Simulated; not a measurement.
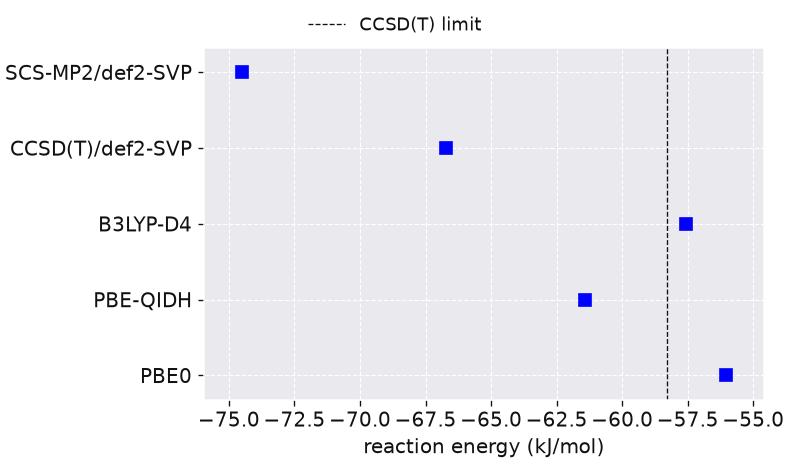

Electronic reaction energy of InGeH₄F ([F][InH][GeH3]) + HCl (Cl) → InHClF ([F][InH][Cl]) + GeH₄ ([GeH4]) (SMILES in brackets) at several levels (functionals in def2-TZVPP unless a basis is named), isolated molecules at PBE0-D4 triple-zeta geometries, minima by their frequencies, no zero-point or thermal terms. The line is frozen-core CCSD(T) at the basis limit (MP2 extrapolated from triple and quadruple zeta, plus CCSD(T) less MP2 in a smaller set). PBE-QIDH holds a correlation term that converges slowly with the basis, so part of the distance to the limit is basis error. No dispersion term is added to PBE-QIDH and PBE0. The distance of SCS-MP2/def2-SVP and CCSD(T)/def2-SVP to the limit includes basis error. Core potentials past Kr.

What range do the values span, the line included?

From −74.5 kJ/mol (SCS-MP2/def2-SVP) to −56.1 kJ/mol (PBE0).

Give the values.

```
           level  kJ/mol  less CCSD(T) limit
SCS-MP2/def2-SVP   −74.5               −16.2
CCSD(T)/def2-SVP   −66.7                −8.5
        B3LYP-D4   −57.5                 0.7
        PBE-QIDH   −61.4                −3.1
            PBE0   −56.1                 2.2
   CCSD(T) limit   −58.3                 0.0
```

Caveats: no scalar relativity up to krypton; outer-core shells are correlated without core-valence functions, which makes the correlated values less sure; spin-orbit coupling is left out, and with In it can shift these values.
